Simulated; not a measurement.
```yaml
atoms:
  - { symbol: C, position_ang: [-1.2556, -0.1836, -0.6252] }
  - { symbol: C, position_ang: [-0.0232, -0.2471, -0.0831] }
  - { symbol: N, position_ang: [0.7936, -1.3529, -0.2010] }
  - { symbol: Al, position_ang: [0.4679, 1.3378, 0.9346] }
  - { symbol: H, position_ang: [-1.6766, -0.9843, -1.2333] }
  - { symbol: H, position_ang: [-1.8877, 0.6801, -0.4597] }
  - { symbol: H, position_ang: [1.7793, -1.2253, -0.0571] }
  - { symbol: H, position_ang: [0.5717, -2.0294, -0.9159] }
  - { symbol: H, position_ang: [1.9332, 1.4768, 1.5406] }
  - { symbol: H, position_ang: [-0.6192, 2.4767, 1.1030] }
```

Geometry: PBE0-D4/def2-TZVP.

Theory: RKS PBE0-D4/def2-TZVPP.

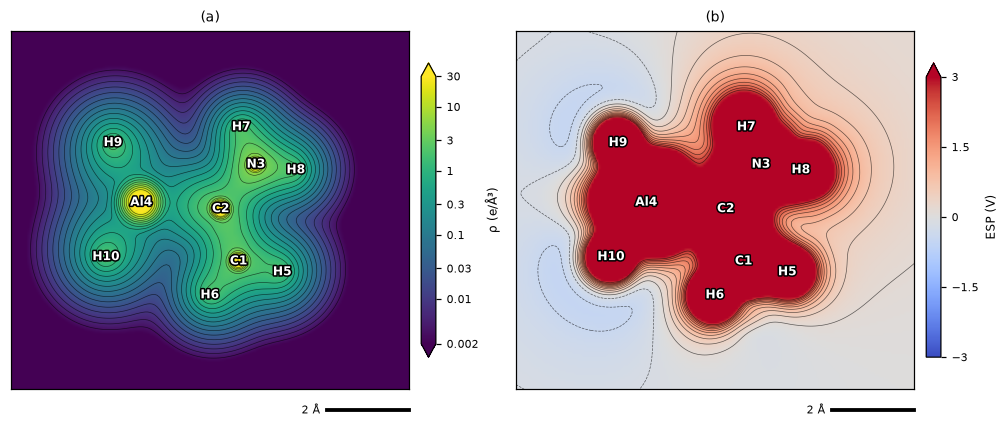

C₂H₆AlN. (a) total electron density; (b) molecular electrostatic potential on the plane of atoms H9, Al4 and H10.

> What do the fields say about this system?

Atoms in the plane: C, N, Al and H. C–C (1.35 Å): ρ is about 2.3 e/Å³ halfway. C–N (1.38 Å): ρ is about 2.2 e/Å³ halfway. C–Al (1.95 Å): ρ is about 0.74 e/Å³ halfway. N–H (1.00 Å): ρ is about 3 e/Å³ halfway. C–H (1.08 Å): the density is about 2 e/Å³ at the midpoint. Outside the dense part of the molecule the potential is most negative (−0.5 V) near H10.

Timing: the PBE0-D4/def2-TZVPP single point behind this (10 atoms in its input) needed 3.4 s (wall time) on 2 threads of Arm Neoverse V1. Launch command: `dft run in.yaml --threads 2 --pin off --events-out ev --progress --plain --max-ram 4352MiB`. The host was shared with other jobs. The program was a development build.
